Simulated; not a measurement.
# Run report: CH9NSi, nudged elastic band (part 2 of 2)

The same run, continued: CH9NSi; RKS B3LYP-D4/6-31G*. It belongs to a series of runs on one base structure; here: band between the two ends.

Geometry of the input (Å):
```
Si 0.3544  0.0087  -0.0359
H  0.4168  -0.3045  1.4185
C  2.0854  0.0382  -0.7849
H  2.5800  -0.9323  -0.6676
H  2.0456  0.2694  -1.8551
H  2.7097  0.7961  -0.2991
H  -0.3126  1.3297  -0.2001
H  -0.4888  -1.0239  -0.6992
N  -2.9421  -0.0499  1.4198
H  -2.8851  -0.6021  0.5653
H  -2.6415  0.8915  1.1717
H  -2.2296  -0.4209  2.0473
```

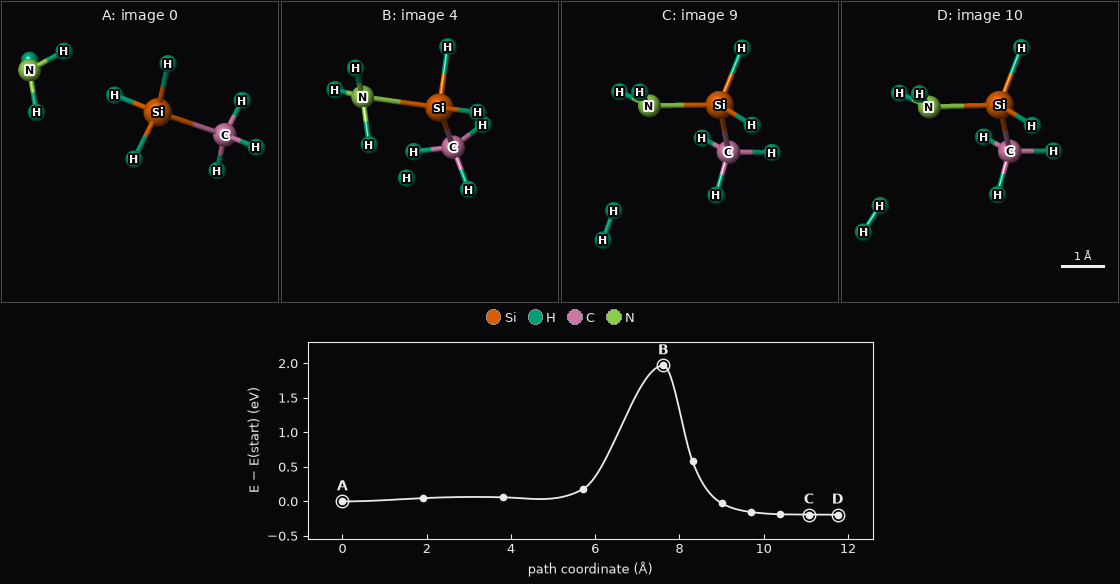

Fig. 1: Images of the last band (counted from 0; ball-and-stick, seen at a tilt) above the energy along the path; the line is a cubic interpolation that uses the forces. The highest image is number 4, 1.970 eV above the start and 2.162 eV above the end (the climbing image); the end lies 0.192 eV below the start. The path is 11.76 Å long. The band converged in 32 iterations.

```
Total energy: -10549.81389415 eV, -387.6985096893 hartree
Atom 0 at    -0.291088     0.497559    -0.253328 Å, force     0.011657    -0.003032     0.016041 eV/Å
Atom 1 at     0.147297     0.799082     1.652025 Å, force     0.001969     0.001977    -0.004716 eV/Å
Atom 2 at     1.424888    -0.265688    -0.420742 Å, force    -0.000830     0.004969    -0.003108 eV/Å
Atom 3 at     1.424726    -1.276375     0.006359 Å, force     0.001791    -0.003526     0.000151 eV/Å
Atom 4 at     1.714943    -0.350508    -1.474399 Å, force    -0.001001    -0.000402     0.000714 eV/Å
Atom 5 at     2.168912     0.316473     0.128173 Å, force    -0.000885    -0.000909     0.000385 eV/Å
Atom 6 at    -0.491318     1.965165    -0.283935 Å, force    -0.001817     0.004869    -0.001543 eV/Å
Atom 7 at    -0.978816     0.066297    -1.533861 Å, force    -0.004423    -0.004743     0.001816 eV/Å
Atom 8 at    -1.549121    -0.389178     0.886940 Å, force    -0.006311     0.011114    -0.007634 eV/Å
Atom 9 at    -1.508839    -1.410172     0.877337 Å, force     0.004210    -0.002790     0.000111 eV/Å
Atom 10 at    -2.523641    -0.089780     0.807646 Å, force     0.002412    -0.000422     0.004208 eV/Å
Atom 11 at    -0.845644     0.137124     1.688386 Å, force    -0.006771    -0.007105    -0.006425 eV/Å
Dipole moment:    -0.439648    -0.471576    -0.024896 e Å
this run last wrote the band of iteration 32 to [file]
```

## The last band as extended XYZ (Å, eV, eV/Å)
```
12
Properties=species:S:1:pos:R:3:forces:R:3 image=0 energy=-10551.78374
Si    0.3544    0.0087   -0.0359   -0.0039  -0.0011   0.0035
H     0.4168   -0.3045    1.4185    0.0002   0.0009  -0.0052
C     2.0854    0.0382   -0.7849   -0.0018   0.0021  -0.0025
H     2.5800   -0.9323   -0.6676   -0.0002   0.0024  -0.0005
H     2.0456    0.2694   -1.8551    0.0014  -0.0013   0.0036
H     2.7097    0.7961   -0.2991   -0.0010  -0.0028  -0.0019
H    -0.3126    1.3297   -0.2001    0.0023  -0.0038   0.0016
H    -0.4888   -1.0239   -0.6992    0.0032   0.0036   0.0028
N    -2.9421   -0.0499    1.4198    0.0150  -0.0098   0.0064
H    -2.8851   -0.6021    0.5653   -0.0003   0.0025   0.0052
H    -2.6415    0.8915    1.1717    0.0000  -0.0012   0.0006
H    -2.2296   -0.4209    2.0473   -0.0148   0.0086  -0.0135
12
Properties=species:S:1:pos:R:3:forces:R:3 image=1 energy=-10551.73654
Si    0.3886    0.4523   -0.1369   -0.0006  -0.0077   0.0021
H     0.2702    0.1879    1.3229    0.0018  -0.0124   0.0017
C     2.0706   -0.1127   -0.7744    0.0045   0.0021  -0.0018
H     2.2043   -1.1874   -0.6081    0.0100   0.0018  -0.0048
H     2.1693    0.0763   -1.8487    0.0025   0.0059  -0.0027
H     2.8840    0.4110   -0.2610    0.0021   0.0061  -0.0022
H     0.1860    1.9118   -0.3542   -0.0095  -0.0066   0.0047
H    -0.7046   -0.2701   -0.8421    0.0024  -0.0128   0.0015
N    -2.9359   -0.4672    1.5368   -0.0022   0.0062  -0.0011
H    -2.5116   -1.1663    0.9287   -0.0047   0.0065   0.0008
H    -3.1297    0.3374    0.9416   -0.0026   0.0059   0.0011
H    -2.1989   -0.1730    2.1762   -0.0036   0.0050   0.0007
12
Properties=species:S:1:pos:R:3:forces:R:3 image=2 energy=-10551.72398
Si    0.3598    0.9235   -0.2942   -0.0042   0.0013   0.0005
H     0.1107    1.0374    1.1691   -0.0023   0.0023   0.0008
C     1.8339   -0.2024   -0.6389   -0.0039  -0.0035   0.0036
H     1.6668   -1.2118   -0.2476   -0.0056   0.0003   0.0019
H     2.0174   -0.2847   -1.7159   -0.0030  -0.0020   0.0014
H     2.7433    0.1929   -0.1729   -0.0041  -0.0021   0.0028
H     0.6123    2.2910   -0.8270   -0.0001   0.0000   0.0011
H    -0.8725    0.3964   -0.9415   -0.0025   0.0032  -0.0016
N    -2.6724   -0.9026    1.5897    0.0109   0.0025  -0.0072
H    -2.1803   -1.5912    1.0214    0.0035  -0.0013   0.0006
H    -2.9596   -0.1670    0.9453    0.0051  -0.0007  -0.0019
H    -1.9670   -0.4815    2.1930    0.0063  -0.0001  -0.0021
12
Properties=species:S:1:pos:R:3:forces:R:3 image=3 energy=-10551.60306
Si    0.0158    0.9409   -0.2829    0.0869   0.1363  -0.0142
H    -0.2403    1.2549    1.1552   -0.1296   0.1464  -0.1631
C     1.4618   -0.2635   -0.4258    0.0198   0.0103  -0.0056
H     1.2134   -1.2480   -0.0174   -0.0493   0.0274  -0.0011
H     1.7610   -0.3937   -1.4714    0.0131   0.0003  -0.0072
H     2.3240    0.1284    0.1249    0.0379  -0.0219  -0.0120
H     0.4299    2.2777   -0.8017    0.2556   0.0871  -0.1770
H    -1.1156    0.5640   -1.1719   -0.0492   0.1307   0.1182
N    -1.6009   -0.7730    1.0438   -0.0213  -0.1371   0.0771
H    -1.8345   -1.7604    1.1047   -0.0745  -0.1063   0.0811
H    -2.4669   -0.2619    0.8728    0.0389  -0.0928   0.0352
H    -1.2556   -0.4654    1.9503   -0.1283  -0.1805   0.0687
12
Properties=species:S:1:pos:R:3:forces:R:3 image=4 energy=-10549.81368
Si   -0.2911    0.4976   -0.2533    0.0117  -0.0030   0.0160
H     0.1473    0.7991    1.6520    0.0020   0.0020  -0.0047
C     1.4249   -0.2657   -0.4207   -0.0008   0.0050  -0.0031
H     1.4247   -1.2764    0.0064    0.0018  -0.0035   0.0002
H     1.7149   -0.3505   -1.4744   -0.0010  -0.0004   0.0007
H     2.1689    0.3165    0.1282   -0.0009  -0.0009   0.0004
H    -0.4913    1.9652   -0.2839   -0.0018   0.0049  -0.0015
H    -0.9788    0.0663   -1.5339   -0.0044  -0.0047   0.0018
N    -1.5491   -0.3892    0.8869   -0.0063   0.0111  -0.0076
H    -1.5088   -1.4102    0.8773    0.0042  -0.0028   0.0001
H    -2.5236   -0.0898    0.8076    0.0024  -0.0004   0.0042
H    -0.8456    0.1371    1.6884   -0.0068  -0.0071  -0.0064
12
Properties=species:S:1:pos:R:3:forces:R:3 image=5 energy=-10551.20521
Si   -0.4344    0.3881   -0.3925   -0.3718  -0.2896  -0.3784
H     0.1813    0.8013    1.9378    0.0557   0.0662   0.7201
C     1.3460   -0.2970   -0.4110   -0.1795  -0.0313   0.0579
H     1.3902   -1.3141   -0.0060   -0.0320  -0.0405   0.0206
H     1.6745   -0.3559   -1.4579   -0.0623   0.0239   0.0793
H     2.0860    0.2999    0.1350   -0.2246   0.0474   0.0490
H    -0.4749    1.8731   -0.2093   -0.0318  -0.2589   0.1422
H    -0.9853    0.1272   -1.7334    0.0090   0.0843  -0.5237
N    -1.5658   -0.4075    0.7296   -0.0440  -0.0895  -0.4055
H    -1.5363   -1.4149    0.8303   -0.0235  -0.0553  -0.1173
H    -2.5232   -0.0742    0.7622   -0.0079  -0.0461  -0.1543
H    -0.4658    0.3741    1.8957    0.9126   0.5895   0.5100
12
Properties=species:S:1:pos:R:3:forces:R:3 image=6 energy=-10551.80904
Si   -0.4773    0.3729   -0.5350   -0.0363  -0.0256  -0.0851
H     0.3039    0.8234    2.3802    0.0775   0.0617   0.2207
C     1.2738   -0.3353   -0.4228   -0.0414  -0.0164  -0.0150
H     1.2818   -1.3690   -0.0584   -0.0434  -0.0140  -0.0128
H     1.7304   -0.3344   -1.4190    0.0176  -0.0042   0.0083
H     1.9189    0.2494    0.2416   -0.0961   0.0030   0.0267
H    -0.4912    1.8220   -0.1865   -0.0403  -0.0411  -0.0311
H    -0.9272    0.2676   -1.9538    0.0092   0.0184  -0.1141
N    -1.5610   -0.4263    0.5789    0.0162  -0.0171  -0.0559
H    -1.5762   -1.4382    0.6258    0.0029  -0.0183  -0.0609
H    -2.4998   -0.0579    0.6861    0.0205  -0.0112  -0.0117
H    -0.2837    0.4259    2.1436    0.1137   0.0648   0.1307
12
Properties=species:S:1:pos:R:3:forces:R:3 image=7 energy=-10551.93720
Si   -0.4775    0.3881   -0.6458   -0.0044  -0.0036  -0.0163
H     0.3087    0.7378    2.8404    0.0069   0.0062   0.0525
C     1.2500   -0.3377   -0.4583   -0.0041  -0.0037  -0.0047
H     1.2060   -1.4224   -0.3012   -0.0052  -0.0046  -0.0265
H     1.8540   -0.1577   -1.3543    0.0117   0.0172   0.0042
H     1.7689    0.0980    0.4013   -0.0190  -0.0129   0.0122
H    -0.5127    1.8345   -0.2930   -0.0081  -0.0015  -0.0254
H    -0.8849    0.2856   -2.0835   -0.0011  -0.0144  -0.0154
N    -1.5466   -0.4081    0.4791    0.0037   0.0056  -0.0060
H    -1.6280   -1.4183    0.4417   -0.0014   0.0013  -0.0103
H    -2.4568    0.0034    0.6527    0.0052   0.0016   0.0051
H    -0.1888    0.3967    2.4014    0.0158   0.0089   0.0306
12
Properties=species:S:1:pos:R:3:forces:R:3 image=8 energy=-10551.96976
Si   -0.4519    0.3899   -0.7450   -0.0001  -0.0018  -0.0068
H     0.1406    0.4941    3.2215   -0.0032  -0.0030   0.0087
C     1.2790   -0.2956   -0.4848    0.0040   0.0014  -0.0032
H     1.2833   -1.3907   -0.5460    0.0012  -0.0002  -0.0072
H     1.9710    0.0788   -1.2480    0.0003   0.0043   0.0031
H     1.6645   -0.0143    0.5006   -0.0032  -0.0035   0.0004
H    -0.5111    1.8566   -0.4947    0.0002  -0.0001  -0.0073
H    -0.8304    0.1782   -2.1795   -0.0015  -0.0051  -0.0031
N    -1.5278   -0.3366    0.4191    0.0031   0.0032   0.0065
H    -1.6425   -1.3442    0.4154    0.0016   0.0009   0.0000
H    -2.4220    0.1091    0.5899   -0.0033   0.0042   0.0005
H    -0.2602    0.2746    2.6320    0.0008  -0.0001   0.0085
12
Properties=species:S:1:pos:R:3:forces:R:3 image=9 energy=-10551.97475
Si   -0.4440    0.3929   -0.8282   -0.0007  -0.0007   0.0008
H     0.0494    0.0673    3.3827   -0.0032   0.0007   0.0026
C     1.3039   -0.1923   -0.4606    0.0003   0.0016  -0.0016
H     1.3639   -1.2874   -0.4574    0.0004  -0.0004  -0.0012
H     2.0083    0.1732   -1.2169   -0.0001   0.0001  -0.0011
H     1.6333    0.1644    0.5207    0.0008  -0.0002  -0.0011
H    -0.5546    1.8764   -0.7600    0.0000   0.0001  -0.0007
H    -0.7863   -0.0057   -2.2319   -0.0005  -0.0006  -0.0003
N    -1.5213   -0.2227    0.3981    0.0015  -0.0025  -0.0021
H    -1.6183   -1.2274    0.4984    0.0002   0.0033   0.0025
H    -2.4276    0.2193    0.5036    0.0022   0.0010   0.0003
H    -0.3143    0.0420    2.7320   -0.0009  -0.0023   0.0020
12
Properties=species:S:1:pos:R:3:forces:R:3 image=10 energy=-10551.97611
Si   -0.3985    0.4026   -0.8469    0.0023   0.0051  -0.0036
H    -0.3716    0.0332    3.6315   -0.0047  -0.0008  -0.0197
C     1.3649   -0.1931   -0.5835   -0.0064   0.0005   0.0011
H     1.4218   -1.2883   -0.6008    0.0012   0.0015   0.0002
H     2.0274    0.1828   -1.3719    0.0008  -0.0003   0.0002
H     1.7491    0.1482    0.3834    0.0006  -0.0007  -0.0017
H    -0.4962    1.8863   -0.7641    0.0007  -0.0034   0.0011
H    -0.8214    0.0145   -2.2316    0.0012  -0.0010   0.0037
N    -1.4096   -0.2147    0.4340   -0.0038  -0.0048  -0.0014
H    -1.5064   -1.2196    0.5338    0.0004   0.0026   0.0013
H    -2.3080    0.2298    0.5874    0.0026   0.0005  -0.0004
H    -0.5592    0.0183    2.9092    0.0050   0.0008   0.0191
```

## Summary

- outcome: converged
- highest image above the start: 1.970 eV
- highest image above the end: 2.162 eV
- wall time: 13 min
- peak memory: 0.14 GiB

Whether the highest image is a saddle point, and of what order, was not checked.

Hardware: one thread of Arm Neoverse V1. The host was shared with other jobs. The program was a development build.
